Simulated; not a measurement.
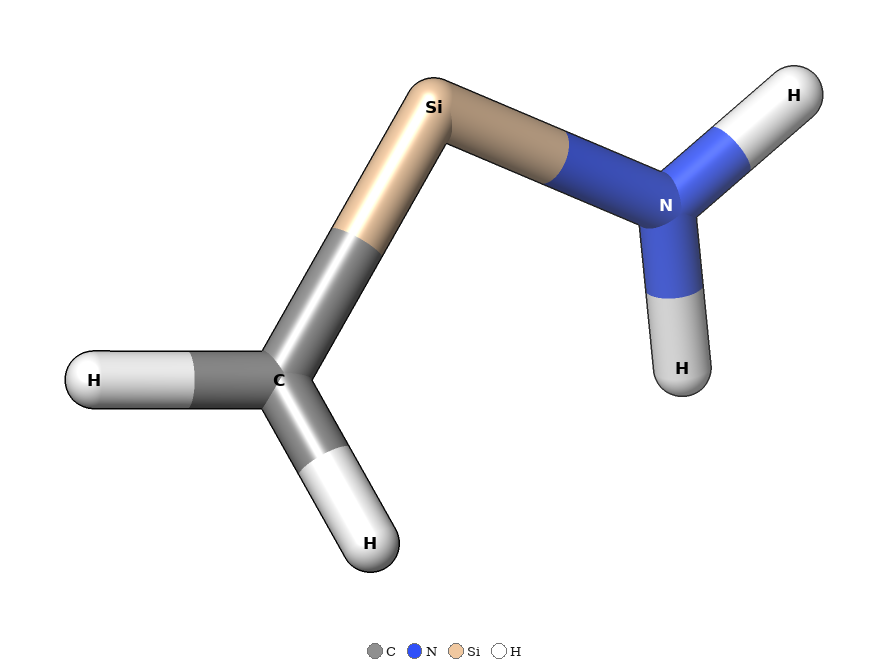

The species is neutral and a spin doublet. Computed geometry: PBE-D4/def2-SVP optimisation. No frequency run is at hand to confirm it as a minimum. Properties computed with UKS PBE-D4/def2-SVP.

What is the ⟨S²⟩ of the determinant?

0.766.

Estimate the dipole moment.

2.12 D.

What is the dispersion correction?

−11.3 kJ/mol.

Run time: the run behind this (7 atoms in its input) took 18 s (wall time) on 2 threads of Arm Neoverse V2. The host was shared, and the program was a development build.
